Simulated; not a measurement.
## Single-point calculation of RbI

- system: RbI, SMILES [Rb][I]
- method: CASSCF/def2-mTZVP, RHF

A bond length was changed on purpose from its optimised value.

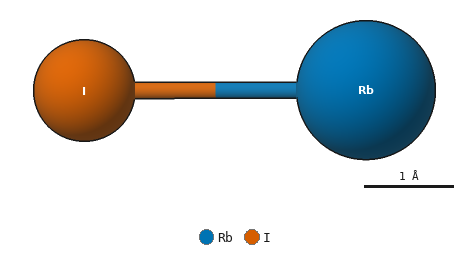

Figure 1. The input geometry (ball-and-stick view, seen on its broad side). Sticks mark near contacts.

Input file:
```yaml
crystal:
  periodic: [false, false, false]
  atoms:
    - symbol: Rb
      position_ang: [0.000000, 0.000000, -0.000021]
    - symbol: I
      position_ang: [0.000000, 0.000000, 3.176879]
basis:
  gaussian:
    orbitals: def2-mTZVP
correlation:
  active_space:
    window: {electrons: 2, orbitals: 2}
```

Launched with:
```bash
dft run job.yaml --threads 1 --pin off --max-ram 2610MiB --events-out events.jsonl --progress --plain --runs-dir runs
```

Output:
```
Functional definition: HF
  name "HF"
  exchange = exact_x
  correlation = 0
676 factors; integrals over basis functions are off by at most 3.3e-4 eV
mean field evaluation 1: about -8719.7457 eV, gradient 1.3e1 eV
mean field evaluation 2: about -8719.7561 eV, gradient 1.3e1 eV
mean field evaluation 4: about -8720.4256 eV, gradient 6.3e-1 eV
mean field evaluation 8: about -8720.4288 eV, gradient 1.9e-3 eV
mean field -8720.42884922 eV, -320.4698492899 hartree, gradient 1.1e-6 eV, S^2 0.000000; 0 other end points of the search recorded, 0 dependent functions left out
reference -8720.42884922 eV, -320.4698492899 hartree; 17, 17 occupied and 52, 52 virtual orbitals, 676 factors
state -8720.59103370 eV, -320.4758094595 hartree
Total energy: -8720.59103370 eV, -320.4758094595 hartree
```

Summary:

- outcome: converged
- total energy: −320.475809 hartree
- SCF energy: −320.469849 hartree
- CASSCF energy: −320.475809 hartree
- correlation energy: −0.005960 hartree
- basis functions: 69
- SCF solution under orbital rotations: stable
- hardware: 1 thread of AMD EPYC (Zen 5), 24 GiB of memory available, shared host
- wall time: 4.2 s
- peak memory: 0.14 GiB
